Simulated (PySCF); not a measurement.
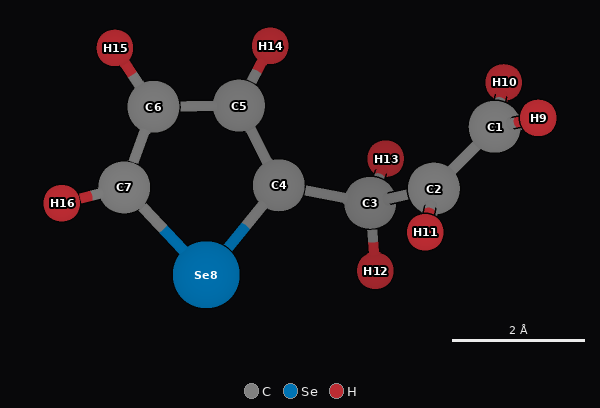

**Figure 1.** The structure (ball-and-stick view, seen on its broad side; atoms are numbered from 1 in the order of the input). Bond lengths as drawn: C–C 1.32 to 1.50 Å, C–H 1.07 to 1.09 Å and C–Se 1.86 to 1.88 Å.

C7H8Se: NMR shielding calculation

- system: C7H8Se, SMILES C=CCc1ccc[se]1
- method: GIAO PBE0/pcSseg-1 NMR shielding, non-relativistic, gas phase (PySCF 2.14.0)

The geometry comes from this level: GFN2-xTB. Figures and captions count atoms from 1; the log counts them from 0 in places.

Input:
```
{"job": {"kind": "nmr", "xc": "PBE0", "basis": "pcSseg-1"}, "charge": 0, "multiplicity": 1}
C     -2.618394     1.113654    -0.160350
C     -1.764226     0.293934    -0.741237
C     -1.110693    -0.872300    -0.059002
C      0.366841    -0.636676     0.013620
C      1.025605     0.095514     0.950060
C      2.422393     0.216695     0.749843
C      2.894105    -0.411263    -0.354581
Se     1.547351    -1.265436    -1.302938
H     -3.049316     1.951947    -0.680549
H     -2.928634     0.976341     0.862921
H     -1.455089     0.449533    -1.767329
H     -1.312628    -1.784479    -0.628683
H     -1.514827    -0.988814     0.948803
H      0.520286     0.549665     1.786143
H      3.056283     0.766655     1.424976
H      3.913345    -0.446026    -0.694059
```

The first line tells a small driver script what to run in PySCF; the rest is the geometry in Å.

Machine: 1 CPU thread, shared host.

Launch command:
```bash
OMP_NUM_THREADS=1 python <driver script> task.json out
```

The program's output:
```
coarse grid: 63368 points
cycle   1  E = -2672.1014307913  dE =  2.811e-01  |g| = 8.001e-01  |ddm| = 4.026e+00
cycle   2  E = -2672.0560858387  dE =  4.534e-02  |g| = 7.509e-01  |ddm| = 1.052e+00
cycle   3  E = -2672.1469759302  dE = -9.089e-02  |g| = 2.389e-01  |ddm| = 9.147e-01
cycle   4  E = -2672.1627278132  dE = -1.575e-02  |g| = 6.744e-02  |ddm| = 3.534e-01
cycle   5  E = -2672.1639242947  dE = -1.196e-03  |g| = 1.816e-02  |ddm| = 7.580e-02
cycle   6  E = -2672.1640043859  dE = -8.009e-05  |g| = 6.637e-03  |ddm| = 2.287e-02
cycle   7  E = -2672.1640144865  dE = -1.010e-05  |g| = 2.439e-03  |ddm| = 7.795e-03
cycle   8  E = -2672.1640159410  dE = -1.454e-06  |g| = 9.074e-04  |ddm| = 2.971e-03
final grid: 134512 points
cycle   9  E = -2672.1639965713  dE =  4.808e-07  |g| = 1.625e-03  |ddm| = 2.841e-03
cycle  10  E = -2672.1639944631  dE =  2.108e-06  |g| = 3.192e-03  |ddm| = 4.499e-03
cycle  11  E = -2672.1639972814  dE = -2.818e-06  |g| = 2.833e-04  |ddm| = 3.070e-03
cycle  12  E = -2672.1639973008  dE = -1.946e-08  |g| = 3.931e-05  |ddm| = 2.691e-04
cycle  13  E = -2672.1639973012  dE = -3.947e-10  |g| = 5.757e-06  |ddm| = 3.770e-05
```

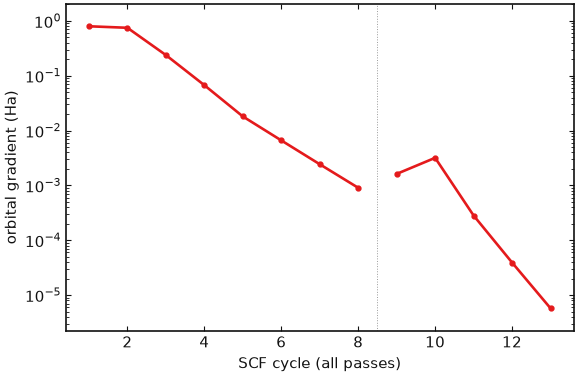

**Figure 2.** Convergence of the self-consistent field: orbital gradient against the SCF cycle. The dotted line marks the change from a coarse to the final integration grid. The first 8 cycles use a coarse grid, the final grid takes over at cycle 9, and the field converges after 13 cycles in all.

```
converged SCF energy = -2672.1639973012

GIAO shielding tensors (ppm)
atom      isotropic    diamagn.    paramagn.     s11        s22        s33       span
  0 C       68.819     253.054    -184.234    -36.995     86.059    157.395    194.390
  1 C       37.188     256.435    -219.247    -88.481     49.303    150.743    239.224
  2 C      144.580     244.007     -99.427    126.342    147.934    159.463     33.120
  3 C       22.666     260.796    -238.130    -55.794      5.690    118.101    173.895
  4 C       54.250     250.791    -196.541    -26.710     48.549    140.912    167.622
  5 C       52.048     253.013    -200.965    -30.237     42.120    144.261    174.498
  6 C       47.149     258.787    -211.638    -44.404     48.257    137.596    182.000
  7 Se    1173.550    2997.916   -1824.367    812.248   1321.894   1386.507    574.260
  8 H       26.597      28.813      -2.217     23.714     25.262     30.813      7.099
  9 H       26.320      31.075      -4.755     22.632     25.739     30.590      7.958
 10 H       25.492      31.312      -5.820     21.494     24.459     30.523      9.029
 11 H       28.061      29.598      -1.537     22.849     29.149     32.186      9.337
 12 H       28.075      31.202      -3.126     24.512     26.959     32.755      8.242
 13 H       24.654      33.195      -8.541     21.321     24.211     28.428      7.107
 14 H       24.560      29.862      -5.301     21.299     24.190     28.192      6.893
 15 H       24.298      30.596      -6.299     21.282     23.163     28.448      7.166
```

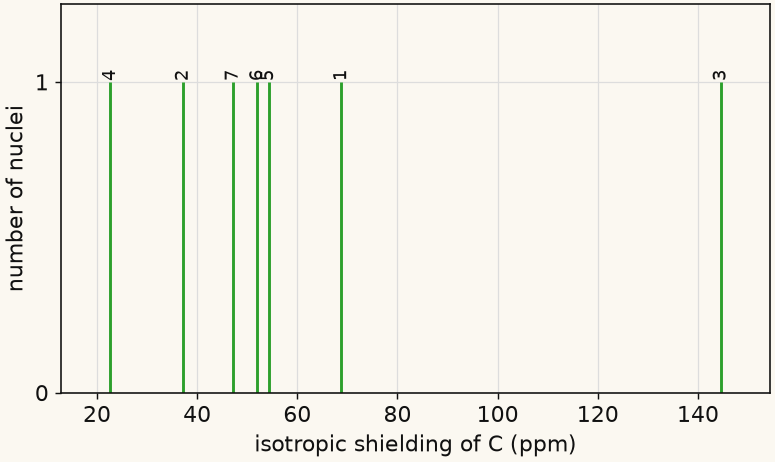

**Figure 3.** Isotropic shieldings of the carbon nuclei in this fixed geometry, labelled by atom number; shielding grows to the right, so chemical shift grows to the left. The least shielded is C4 (22.7 ppm), the most shielded C3 (144.6 ppm).

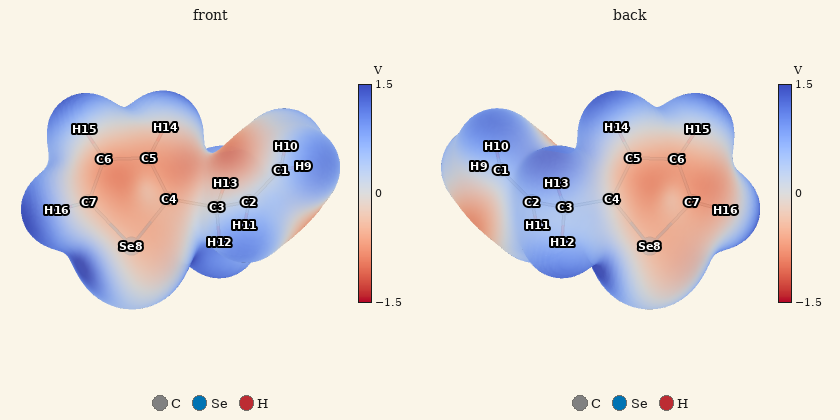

**Figure 4.** The electrostatic potential painted on the density surface at 0.004 e/bohr³, seen face on and from behind; the colour scale runs from red (negative) to blue (positive). A positive charge is drawn to the negative regions and a negative charge to the positive ones. Its dipole moment is 0.36 D.

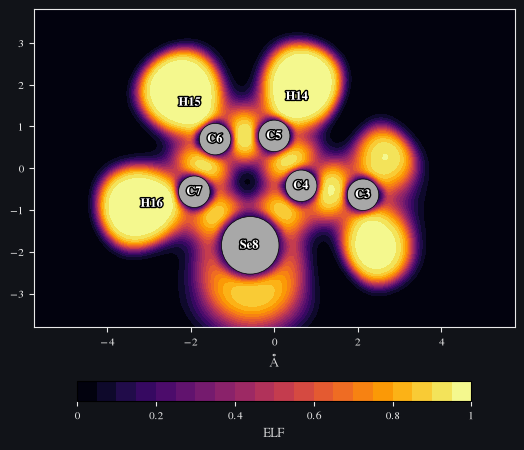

**Figure 5.** ELF on the plane of atoms C4, Se8 and C7. Grey discs, where drawn, cover atomic cores. Atoms in the plane: C, Se and H. C–H (1.07 Å): the ELF climbs to about 1 towards the hydrogen, as it does in any bond to H; a covalent bond by its length. C–C (1.36 Å): the ELF peaks at about 0.95 between the atoms; a multiple bond by its length, whose ELF region spreads away from the axis. C–C (1.50 Å): the ELF peaks at about 0.95 between the atoms (localised, shared-pair bonding).

Key numbers:

```csv
quantity,value
outcome,converged
total energy,−2672.163997 hartree
HOMO,−6.57 eV
LUMO,−0.62 eV
dipole moment,0.36 D
"isotropic shielding, C",22.7 to 144.6 ppm
"isotropic shielding, Se",1173.5 ppm
"isotropic shielding, H",24.3 to 28.1 ppm
wall time,43 s
peak memory,0.95 GiB
```

Remarks:

Spin–orbit coupling is left out, which matters for the heavy atoms.

Hardware used: one thread of Arm Neoverse V1. The machine was shared with other jobs.
